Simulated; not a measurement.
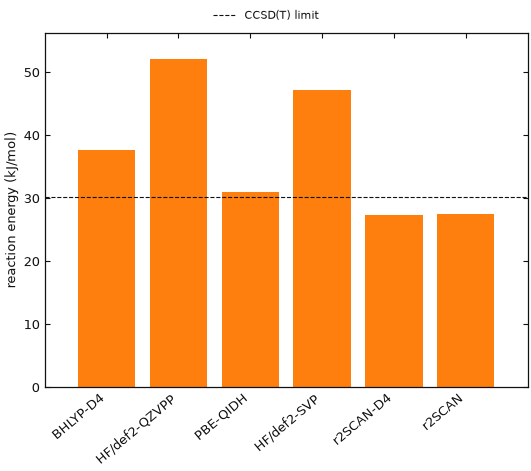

Electronic reaction energy of CH₅ClGaN ([CH3][Ga]([NH2])[Cl]) + CH₇BGe (C[BH][GeH3]) → CH₆GaN ([CH3][GaH][NH2]) + CH₆BClGe (C[B](Cl)[GeH3]) (SMILES in brackets) at several levels (functionals in def2-TZVPP unless a basis is named), isolated molecules at PBE0-D4 triple-zeta geometries, minima by their frequencies, no zero-point or thermal terms. The line is frozen-core CCSD(T) at the basis limit (MP2 extrapolated from triple and quadruple zeta, plus CCSD(T) less MP2 in a smaller set). PBE-QIDH holds a correlation term that converges slowly with the basis, so part of the distance to the limit is basis error. No dispersion term is added to PBE-QIDH and r2SCAN. The distance of HF/def2-SVP to the limit includes basis error.

> What do zero-point energy and temperature add?

Zero-point change −3.1 kJ/mol; at 298.15 K and 1 bar the CCSD(T) limit plus thermal terms gives an enthalpy of reaction of 26.5 and a free energy of 24.8 kJ/mol (harmonic PBE0-D4 modes, ideal gas).

> What range do the values span, the line included?

From 27.3 kJ/mol (r2SCAN-D4) to 52.1 kJ/mol (HF/def2-QZVPP).

Note: no scalar relativity up to krypton; outer-core shells are correlated without core-valence functions, which makes the correlated values less sure.
